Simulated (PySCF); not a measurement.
C$_{6}$H$_{8}$N$_{2}$

Input file:

```
{"job": {"kind": "nmr", "xc": "PBE0", "basis": "pcSseg-1", "pop": false}, "charge": 0, "multiplicity": 1}
C     -1.458400     1.656500     0.435500
C     -0.453200     0.464300     0.447300
N      0.393400     0.545400     1.433900
C      1.209000    -0.474300     1.572300
C      1.371100    -1.431900     0.602000
N      0.528800    -1.458100    -0.403200
C     -0.429400    -0.521100    -0.514600
C     -1.558700    -0.920100    -1.428800
H     -1.263700     2.380800     1.262300
H     -1.332000     2.375800    -0.468800
H     -2.486700     1.266000     0.409500
H      1.862700    -0.497800     2.546600
H      2.239900    -2.028100     0.511500
H     -1.852400    -0.017400    -1.979500
H     -1.390100    -1.730700    -2.095500
H     -2.340400    -1.309300    -0.791700
```

Launched as:

```sh
OMP_NUM_THREADS=1 python probes_run.py task.json out
```

Geometry: GFN2-xTB, MD frame at 250 fs, 400 K.

Computed with PBE0/pcSseg-1, SCF density, gas phase, non-relativistic (PySCF).

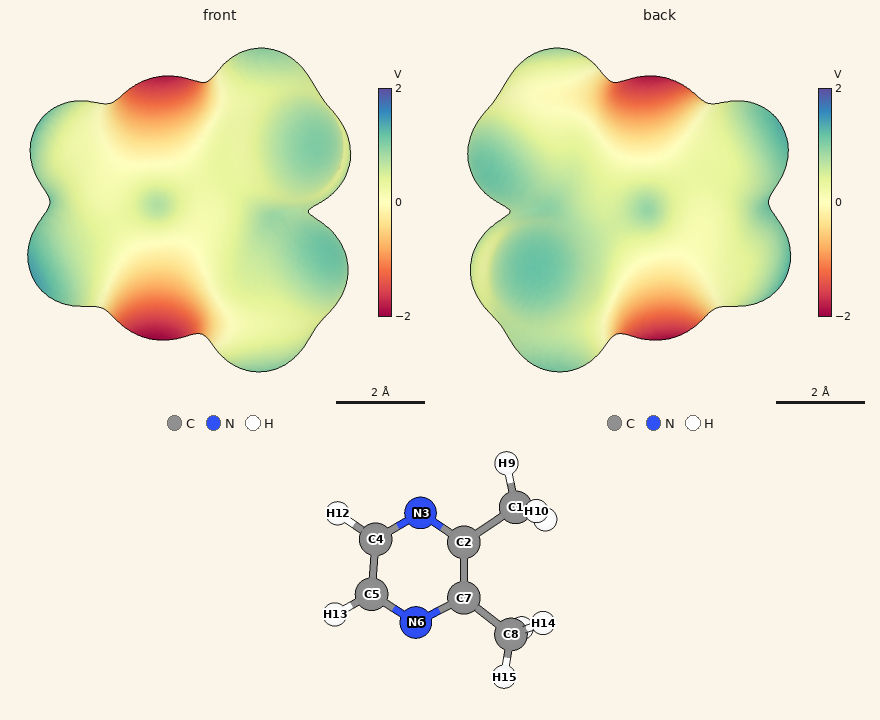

Figure 1. The electrostatic potential painted on the density surface at 0.004 e/bohr³, seen from the front and from behind; red is negative and blue positive. The bare structure is drawn below in the same view.

Which sites attract a positive test charge, and which a negative one?

Answer. A positive charge is drawn to the negative regions and a negative charge to the positive ones. The most negative region (about −1.9 V) lies over N6, the most positive (about +1.3 V) over H12 and H13. N6 is a likely acceptor of a hydrogen bond.

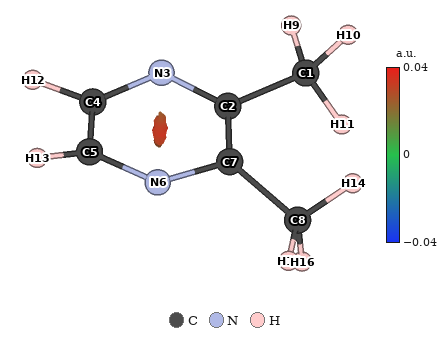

Figure 2. Non-covalent interaction (NCI) plot: the surface where the reduced density gradient is 0.4, for densities under 0.05 a.u., coloured by sign(λ₂)ρ; seen at an oblique angle.

What holds or crowds the atoms apart from the covalent bonds?

Answer. Inside the ring or cage of C2, N3, C4, C5, N6 and C7: steric crowding (red).

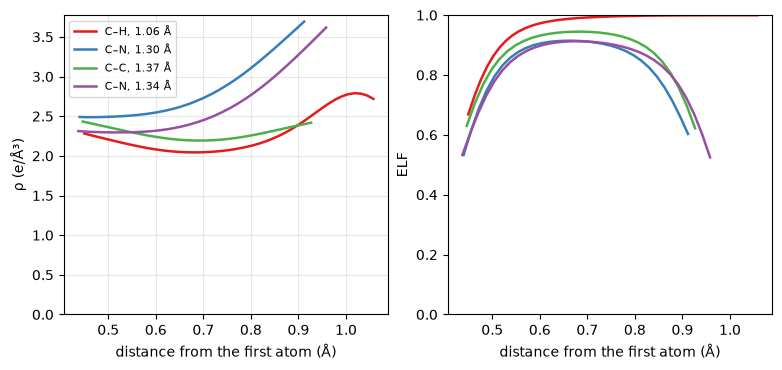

Figure 3. Electron density and electron localisation function along straight lines between neighbouring atoms. The curves leave out the atomic cores.

What can be read from the curves?

Answer. C–H (1.06 Å): ρ is about 2.2 e/Å³ halfway; the ELF climbs to about 1 towards the hydrogen, as it does in any bond to H: an ordinary covalent bond to hydrogen.
C–N (1.30 Å): ρ is about 2.6 e/Å³ halfway; the ELF peaks at about 0.90 between the atoms; localised, covalent bonding.
C–C (1.37 Å): ρ is about 2.2 e/Å³ halfway; the ELF peaks at about 0.95 between the atoms, as expected for localised, covalent bonding.
C–N (1.34 Å): ρ at the midpoint is about 2.4 e/Å³; the ELF peaks at about 0.90 between the atoms, as expected for a covalent bond.

Cost: the PBE0/pcSseg-1 NMR shielding run behind this (16 atoms in its input) took 27 s (wall time) on one thread of Arm Neoverse V1, with a peak memory of 0.79 GiB. The host was shared with other jobs, which can slow a run.
